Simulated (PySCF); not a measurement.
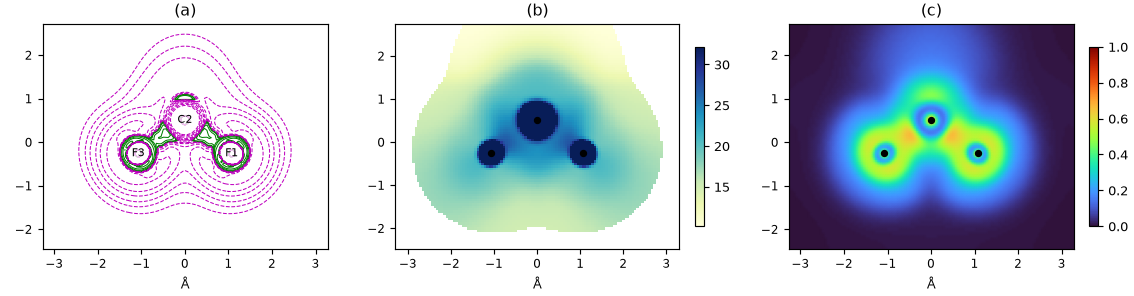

Figure 1: CBrF3, SMILES `FC(F)(F)Br`. Three fields in the plane of F1, C2 and F3. (a): solid green lines positive, dashed magenta lines negative.

PySCF calculation, B3LYP/def2-SVPD, gas phase; geometry: GFN2-xTB. No frequency check shows the geometry to be a minimum. GFN2-xTB bond lengths at metals and heavier atoms can be off by up to 0.1 Å and shapes distorted, which carries into these values.

Geometry (Å), atoms numbered from 1:

```
F1      -1.2712   -1.2113   -0.2587
C2      -0.8186   -0.0000    0.0000
F3      -1.2712    0.3816    1.1783
F4      -1.2712    0.8297   -0.9197
Br5      1.1210    0.0000    0.0000
```

The panels show, in some order, the negative Laplacian of the density (−∇²ρ), localised orbital locator (LOL) and average local ionisation energy. Which is which?

(a) is the negative Laplacian of the density (−∇²ρ): shells alternate in sign around each nucleus and valence concentrations outline the bonding and non-bonding pairs. (b) is the average local ionisation energy: it is high near the heavier nuclei and lowest where loosely bound electrons reach out. (c) is the localised orbital locator (LOL): it runs from 0 to 1, peaks where electrons are localised, as in bonds, and fades smoothly outside.

The PySCF run behind this (5 atoms in its input) took 12 s on one thread of Intel Xeon Platinum 8259CL (Skylake/Cascade Lake). The host was shared, so the time is rough.
